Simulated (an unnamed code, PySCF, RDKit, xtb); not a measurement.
# Solving CH5ISn2, step by step, part 2 of 3

Given the formula CH5ISn2 and nothing else, which arrangement of the atoms is the most stable in the gas at 298.15 K, and what are its properties?

xtb, the unnamed code and PySCF; isolated molecules. The steps go on from the part before.

### Step 6. Refinement at PBE-D3(BJ)/def2-SVP

6 candidates are relaxed at PBE-D3(BJ)/def2-SVP (chosen among the lowest in one piece). The first, c586a:

input.yaml

```yaml
crystal:
  periodic: [false, false, false]
  atoms:
    - symbol: C
      position_ang: [1.082848, -0.734685, 1.669761]
    - symbol: I
      position_ang: [-2.041517, 1.312396, 1.246534]
    - symbol: Sn
      position_ang: [-1.057726, -1.358845, 1.832934]
    - symbol: Sn
      position_ang: [-1.880140, 0.273497, -1.377067]
    - symbol: H
      position_ang: [-1.406339, -1.547587, -0.328199]
    - symbol: H
      position_ang: [1.755293, -1.594808, 1.667578]
    - symbol: H
      position_ang: [1.362539, -0.097600, 2.513371]
    - symbol: H
      position_ang: [1.256994, -0.171996, 0.751681]
    - symbol: H
      position_ang: [-0.102668, 0.651261, -1.438129]
basis:
  gaussian:
    orbitals: def2-SVP
hamiltonian:
  xc: pbe
  dispersion: d3bj
scf:
  lower_state_search: off
relax:
  f_tol: 0.003
```

On the command line:

```sh
$ dft run input.yaml --threads 2 --pin off --max-ram 4350MiB --events-out events.jsonl --progress --plain --runs-dir runs
```

Standard output, cut to the lines that bear on the results:

```text
Warning: RAYON_NUM_THREADS=2 ignored (pool sized by the plan → 2); use --threads N
[...]
Functional definition: PBE
  name "PBE"
[...]
1346 factors; their error is unknown
[...]
mean field -20880.34974076 eV, -767.3386997637 hartree, gradient 2.1e-6 eV, S^2 0.000000; 0 other end points of the search recorded, 0 dependent functions left out
[...]
reference -20880.34977839 eV, -767.3387011464 hartree; 40, 40 occupied and 77, 77 virtual orbitals, 1346 factors
[...]
Atom 5 at     1.650243    -1.555098     1.280881 Å, force     0.000325     0.000345     0.000194 eV/Å
Atom 6 at     1.418131    -0.353258     2.601262 Å, force     0.000322     0.000256    -0.000404 eV/Å
Atom 7 at     1.177558     0.138714     0.875546 Å, force    -0.000250     0.000292     0.000188 eV/Å
Atom 8 at     0.008302     0.460726    -1.309743 Å, force    -0.000018    -0.000379    -0.000257 eV/Å
Dipole moment:     0.083916    -0.246786    -0.043174 e Å
Checks for a lower state left out: stability, starts, cluster_reference, orbital_swaps, neighbouring_geometries, increment
```

It took 35 s on 2 threads of Arm Neoverse V1, shared host.

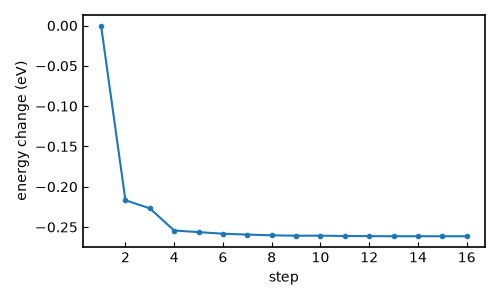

Energy along the run, all evaluated steps.

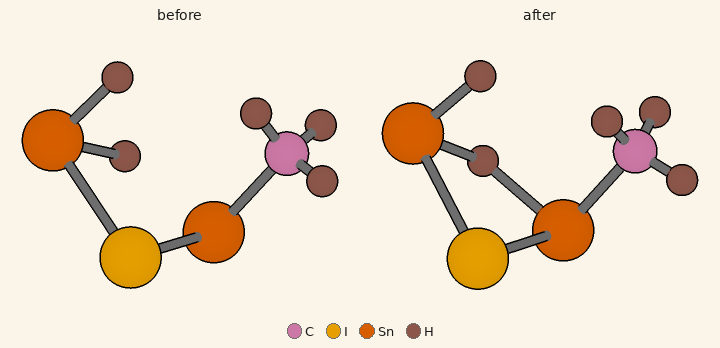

Before and after, at one scale.

After the run. Bond lengths: C1–Sn3 2.227 Å, I2–Sn3 2.976 Å, I2–Sn4 2.958 Å, Sn3–H5 1.992 Å, Sn4–H5 1.960 Å, C1–H6 1.110 Å, C1–H7 1.109 Å, C1–H8 1.106 Å, Sn4–H9 1.801 Å. Some angles: C1–Sn3–I2 93.7°, Sn3–I2–Sn4 72.2°, Sn3–H5–Sn4 124.5°, C1–Sn3–H5 94.9°, I2–Sn3–H5 80.4°, Sn3–C1–H6 108.9°, Sn3–C1–H7 109.0°, Sn3–C1–H8 111.8°, I2–Sn4–H5 81.4°, I2–Sn4–H9 89.5°. H5 bridges Sn4 and Sn3 (1.960 and 1.992 Å).

### Step 7. Ranking at PBE-D3(BJ)/def2-SVP

| label | spin | r2SCAN-D4/def2-SVP (kcal/mol) | PBE-D3(BJ)/def2-SVP, relaxed (kcal/mol) | time | note |
| --- | --- | --- | --- | --- | --- |
| c586a | singlet | 0.0 | 0.0 | 35 s | H-bridged |
| c640a | singlet | 2.5 | 2.4 | 24 s |  |
| c451a | singlet | 1.7 | 3.7 | 32 s |  |
| c934a | singlet | 0.8 | 5.2 | 38 s |  |
| c496a | singlet | 8.1 | 5.8 | 26 s | H-bridged |
| c934b | singlet | 2.3 | 6.1 | 21 s |  |

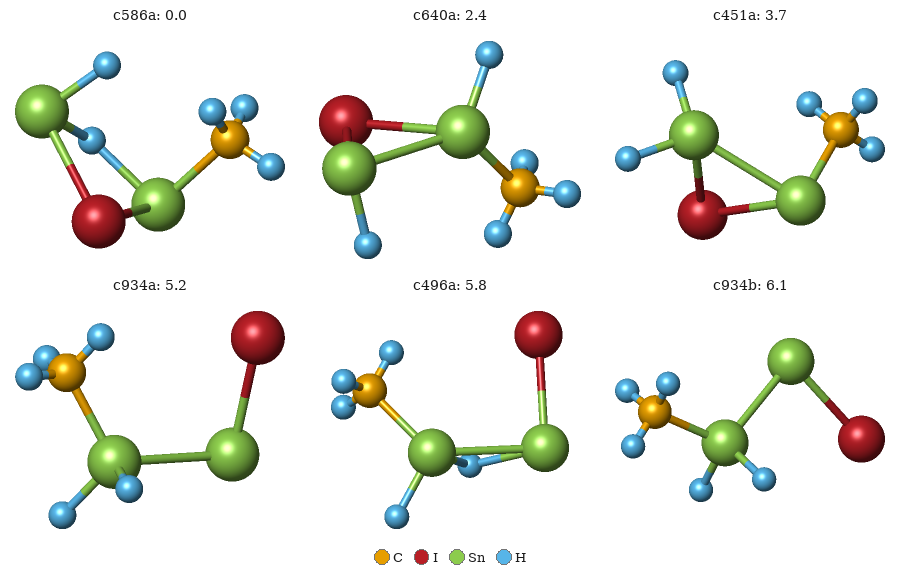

The relaxed structures, with energies at PBE-D3(BJ)/def2-SVP in kcal/mol.

### Step 8. Are they minima? Harmonic frequencies

The lowest few in one piece go on as finalists (c496a, c934b drop out). Harmonic vibrations at PBE-D3(BJ)/def2-SVP test each finalist and give the zero-point energy and the thermal terms. The first, c586a:

input.yaml

```yaml
crystal:
  periodic: [false, false, false]
  atoms:
    - {symbol: C, position_ang: [1.049158, -0.680697, 1.607774]}
    - {symbol: I, position_ang: [-2.123224, 1.430540, 1.223565]}
    - {symbol: Sn, position_ang: [-1.082387, -1.299080, 1.793220]}
    - {symbol: Sn, position_ang: [-1.744145, 0.050406, -1.364579]}
    - {symbol: H, position_ang: [-1.384353, -1.460622, -0.169463]}
    - {symbol: H, position_ang: [1.650243, -1.555098, 1.280881]}
    - {symbol: H, position_ang: [1.418131, -0.353258, 2.601262]}
    - {symbol: H, position_ang: [1.177558, 0.138714, 0.875546]}
    - {symbol: H, position_ang: [0.008302, 0.460726, -1.309743]}
basis:
  gaussian:
    orbitals: def2-SVP
hamiltonian:
  xc: {name: PBE}
  dispersion: d3bj
scf:
  lower_state_search: off
phonons: {}
```

On the command line:

```sh
$ dft run input.yaml --threads 2 --pin off --max-ram 4350MiB --events-out events.jsonl --progress --plain --runs-dir runs
```

Standard output, cut to the lines that bear on the results:

```text
Warning: RAYON_NUM_THREADS=2 ignored (pool sized by the plan → 2); use --threads N
[... 2 set-up lines as earlier in the session ...]
[...]
1346 factors; their error is unknown
[...]
mean field -20880.61802414 eV, -767.3485589957 hartree, gradient 5.4e-6 eV, S^2 0.000000; 0 other end points of the search recorded, 0 dependent functions left out
[...]
reference -20880.61806096 eV, -767.3485603490 hartree; 40, 40 occupied and 77, 77 virtual orbitals, 1346 factors
[...]
Atom 7 at     1.177558     0.138714     0.875546 Å, force    -0.000148     0.000134     0.000345 eV/Å
Atom 8 at     0.008302     0.460726    -1.309743 Å, force    -0.000147    -0.000277    -0.000280 eV/Å
Dipole moment:     0.083918    -0.246786    -0.043174 e Å
Vibrations: 67.55 106.39 110.82 119.86 130.67 151.98 318.45 453.72 478.01 609.56 636.84 699.27 937.89 1126.00 1238.20 1369.96 1371.83 1650.29 2968.53 3071.72 3104.10 cm⁻¹, zero-point energy 1.284580 eV
Checks for a lower state left out: stability, starts, cluster_reference, orbital_swaps, neighbouring_geometries, increment
```

Run time: 1.7 min. Hardware: 2 threads of Arm Neoverse V1, shared host.

### Step 9. Thermal terms of the finalists

At 298.15 K and 1 atm, ideal gas, rigid rotor and harmonic oscillator:

| label | SMILES | spin | point group | lowest mode (cm⁻¹) | zero-point (kcal/mol) | G − E (kcal/mol) |
| --- | --- | --- | --- | --- | --- | --- |
| c586a | [CH3][Sn]1[H][SnH][I]1 ‡ | singlet | C1 | 68 | 29.6 | 5.6 |
| c640a | [CH3][SnH]1[SnH][I]1 ‡ | singlet | C1 | 69 | 29.8 | 5.6 |
| c451a | [CH3][Sn]1[SnH2][I]1 ‡ | singlet | C1 | 75 | 29.7 | 5.5 |
| c934a | [CH3][SnH2][Sn][I] | singlet | C1 | 20 | 30.2 | 4.9 |

Chiral structures get −RT ln 2 for their mirror image.

‡ marks the bonded skeleton alone, with all bonds drawn single: no Lewis structure was assigned that passes a check against the bond lengths.

### Step 10. Energies at the top level

Single points at CCSD(T)/def2-SVP + MP2/def2-TZVPP - MP2/def2-SVP on the refined geometries decide the order.

c586a, CCSD(T)/def2-SVP:

input.yaml: that of step 8 with these lines changed.

```diff
@@ -1 +1,3 @@
+basis:
+  gaussian: {orbitals: def2-SVP}
 crystal:
@@ -12,10 +14,2 @@
     - {symbol: H, position_ang: [0.008302, 0.460726, -1.309743]}
-basis:
-  gaussian:
-    orbitals: def2-SVP
-hamiltonian:
-  xc: {name: PBE}
-  dispersion: d3bj
-scf:
-  lower_state_search: off
-phonons: {}
+correlation: {method: ccsd_t, frozen_orbitals: {Sn: 4, C: 1, I: 4, H: 0}}
```

On the command line:

```sh
$ dft run input.yaml --threads 2 --pin off --max-ram 4350MiB --events-out events.jsonl --progress --plain --runs-dir runs
```

Standard output, cut to the lines that bear on the results:

```text
Warning: RAYON_NUM_THREADS=2 ignored (pool sized by the plan → 2); use --threads N
Functional definition: HF
  name "HF"
[...]
1424 factors; integrals over basis functions are off by at most 1.0e-3 eV
[...]
mean field -20793.05686537 eV, -764.1307457623 hartree, gradient 1.9e-6 eV, S^2 0.000000; 0 other end points of the search recorded, 0 dependent functions left out
13 core orbitals not correlated: weight in the atoms' cores, before any rotation towards them, 1.000 or more for the frozen orbitals, at most 0.000 for the correlated occupied ones
reference -20793.05686537 eV, -764.1307457623 hartree; 27, 27 occupied and 77, 77 virtual orbitals, 1424 factors
second order -12.91837104 eV of doubles, -0.00000000 eV of singles
cycle   1  -13.81025074 eV  change   -8.9e-1 eV  update   1.1e-1
[...]
cycle   9  -14.34133320 eV  change    2.7e-6 eV  update   4.0e-5
perturbative correction -0.47563640 eV, -0.0174793153 hartree
Total energy: -20807.87383497 eV, -764.6752593518 hartree
```

Run time: 45 s. Hardware: 2 threads of Arm Neoverse V1, shared host; peak memory 0.81 GiB.

### Step 11. c586a at MP2/def2-TZVPP

input.yaml

```yaml
crystal:
  periodic: [false, false, false]
  atoms:
    - symbol: C
      position_ang: [1.049158, -0.680697, 1.607774]
    - symbol: I
      position_ang: [-2.123224, 1.430540, 1.223565]
    - symbol: Sn
      position_ang: [-1.082387, -1.299080, 1.793220]
    - symbol: Sn
      position_ang: [-1.744145, 0.050406, -1.364579]
    - symbol: H
      position_ang: [-1.384353, -1.460622, -0.169463]
    - symbol: H
      position_ang: [1.650243, -1.555098, 1.280881]
    - symbol: H
      position_ang: [1.418131, -0.353258, 2.601262]
    - symbol: H
      position_ang: [1.177558, 0.138714, 0.875546]
    - symbol: H
      position_ang: [0.008302, 0.460726, -1.309743]
basis:
  gaussian: {orbitals: def2-TZVPP}
correlation: {method: mp2, frozen_orbitals: {Sn: 4, C: 1, I: 4, H: 0}}
```

On the command line:

```sh
$ dft run input.yaml --threads 2 --pin off --max-ram 4350MiB --events-out events.jsonl --progress --plain --runs-dir runs
```

Standard output, cut to the lines that bear on the results:

```text
Warning: RAYON_NUM_THREADS=2 ignored (pool sized by the plan → 2); use --threads N
[... 2 set-up lines as earlier in the session ...]
[...]
1998 factors; integrals over basis functions are off by at most 1.3e-3 eV
[...]
mean field -20794.97106057 eV, -764.2010911382 hartree, gradient 2.6e-6 eV, S^2 0.000000; 0 other end points of the search recorded, 0 dependent functions left out
13 core orbitals not correlated: weight in the atoms' cores, before any rotation towards them, 1.000 or more for the frozen orbitals, at most 0.000 for the correlated occupied ones
reference -20794.97106057 eV, -764.2010911382 hartree; 27, 27 occupied and 211, 211 virtual orbitals, 1998 factors
second order -36.10766612 eV of doubles, -0.00000000 eV of singles
Total energy: -20831.07872668 eV, -765.5280233933 hartree
```

Run time: 15 s. Hardware: 2 threads of Arm Neoverse V1, shared host; peak memory 0.83 GiB.

### Step 12. c640a at CCSD(T)/def2-SVP

input.yaml

```yaml
crystal:
  periodic: [false, false, false]
  atoms:
    - {symbol: C, position_ang: [-1.594118, 0.142545, 0.919234]}
    - {symbol: I, position_ang: [1.147668, -1.748419, -1.272866]}
    - {symbol: Sn, position_ang: [0.228889, -0.968052, 1.404946]}
    - {symbol: Sn, position_ang: [2.954635, -0.301183, 0.708621]}
    - {symbol: H, position_ang: [-2.292365, -0.515767, 0.368989]}
    - {symbol: H, position_ang: [-1.328162, 1.021645, 0.303695]}
    - {symbol: H, position_ang: [-2.069409, 0.478430, 1.862359]}
    - {symbol: H, position_ang: [-0.322508, -2.539259, 1.961276]}
    - {symbol: H, position_ang: [2.226779, 1.249464, 0.134657]}
basis:
  gaussian: {orbitals: def2-SVP}
correlation: {method: ccsd_t, frozen_orbitals: {Sn: 4, C: 1, I: 4, H: 0}}
```

On the command line:

```sh
$ dft run input.yaml --threads 2 --pin off --max-ram 4350MiB --events-out events.jsonl --progress --plain --runs-dir runs
```

Standard output, cut to the lines that bear on the results:

```text
Warning: RAYON_NUM_THREADS=2 ignored (pool sized by the plan → 2); use --threads N
[... 2 set-up lines as earlier in the session ...]
[...]
1424 factors; integrals over basis functions are off by at most 1.0e-3 eV
[...]
mean field -20793.13034257 eV, -764.1334459995 hartree, gradient 2.6e-6 eV, S^2 0.000000; 0 other end points of the search recorded, 0 dependent functions left out
13 core orbitals not correlated: weight in the atoms' cores, before any rotation towards them, 1.000 or more for the frozen orbitals, at most 0.000 for the correlated occupied ones
reference -20793.13034257 eV, -764.1334459995 hartree; 27, 27 occupied and 77, 77 virtual orbitals, 1424 factors
second order -12.92173763 eV of doubles, -0.00000000 eV of singles
cycle   1  -13.76249236 eV  change   -8.4e-1 eV  update   1.1e-1
[...]
cycle   9  -14.28798350 eV  change   -1.3e-5 eV  update   4.4e-5
perturbative correction -0.48082339 eV, -0.0176699336 hartree
Total energy: -20807.89914946 eV, -764.6761896420 hartree
```

Run time: 45 s. Hardware: 2 threads of Arm Neoverse V1, shared host; peak memory 0.81 GiB.

For c934a the log finds that unrestricted Hartree-Fock orbitals lie lower, a sign to watch the closed-shell reference there.

### Step 13. Free energies and the winner

Energies in kcal/mol from c586a; G adds the thermal terms to the CCSD(T)/def2-SVP + MP2/def2-TZVPP - MP2/def2-SVP energy. The columns left of the relaxed level are at the tight-binding geometries.

| label | SMILES | spin | GFN2-xTB | HF/STO-3G | r2SCAN-D4/def2-SVP | PBE-D3(BJ)/def2-SVP | HF/def2-SVP | MP2/def2-SVP | CCSD(T)/def2-SVP + MP2/def2-TZVPP - MP2/def2-SVP | G | share at equilibrium | T1 |
| --- | --- | --- | --- | --- | --- | --- | --- | --- | --- | --- | --- | --- |
| c586a | [CH3][Sn]1[H][SnH][I]1 ‡ | singlet | 0.0 | 0.0 | 0.0 | 0.0 | 0.0 | 0.0 | 0.0 | 0.0 | 95.2 % | 0.011 |
| c640a | [CH3][SnH]1[SnH][I]1 ‡ | singlet | 11.4 | -20.1 | 2.5 | 2.4 | -1.7 | -1.8 | 1.8 | 1.9 | 4.1 % | 0.011 |
| c451a | [CH3][Sn]1[SnH2][I]1 ‡ | singlet | 12.9 | -28.0 | 1.7 | 3.7 | 0.5 | 0.1 | 3.4 | 3.3 | 0.4 % | 0.011 |
| c934a | [CH3][SnH2][Sn][I] | singlet | 20.0 | -50.9 | 0.8 | 5.2 | -5.9 | -1.4 | 4.0 | 3.4 | 0.3 % | 0.011 |

‡ marks the bonded skeleton alone, with all bonds drawn single: no Lewis structure was assigned that passes a check against the bond lengths.

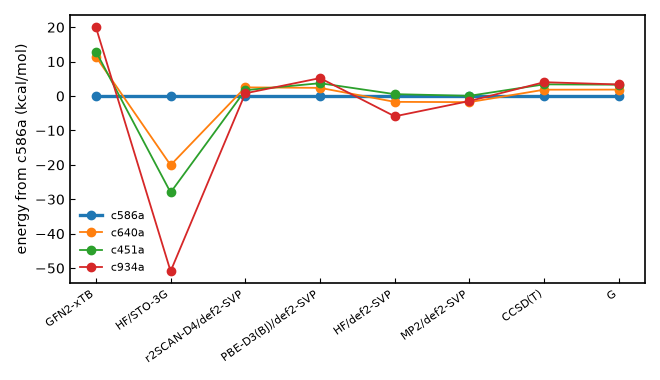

The finalists at each level, measured from c586a.

Lowest found: c586a, `[CH3][Sn]1[H][SnH][I]1` ‡, a singlet of point group C1. Bond lengths: C1–Sn3 2.227 Å, I2–Sn3 2.976 Å, I2–Sn4 2.958 Å, Sn3–H5 1.992 Å, Sn4–H5 1.960 Å, C1–H6 1.110 Å, C1–H7 1.109 Å, C1–H8 1.106 Å, Sn4–H9 1.801 Å. Some angles: C1–Sn3–I2 93.7°, Sn3–I2–Sn4 72.2°, Sn3–H5–Sn4 124.5°, C1–Sn3–H5 94.9°, I2–Sn3–H5 80.4°, Sn3–C1–H6 108.9°, Sn3–C1–H7 109.0°, Sn3–C1–H8 111.8°, I2–Sn4–H5 81.4°, I2–Sn4–H9 89.5°. H5 bridges Sn4 and Sn3 (1.960 and 1.992 Å).

```xyz
9

C     1.0492   -0.6807    1.6078
I    -2.1232    1.4305    1.2236
Sn   -1.0824   -1.2991    1.7932
Sn   -1.7441    0.0504   -1.3646
H    -1.3844   -1.4606   -0.1695
H     1.6502   -1.5551    1.2809
H     1.4181   -0.3533    2.6013
H     1.1776    0.1387    0.8755
H     0.0083    0.4607   -1.3097
```

‡ marks the bonded skeleton alone, with all bonds drawn single: no Lewis structure was assigned that passes a check against the bond lengths.

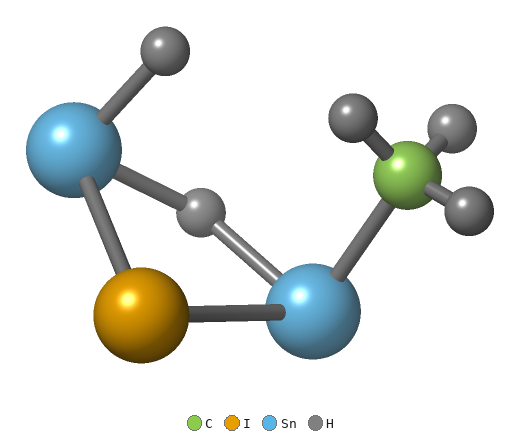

The lowest structure found, seen from a chosen angle (carbon green, iodine amber, tin blue, hydrogen grey).

(Part 2 of 3 ends here.)
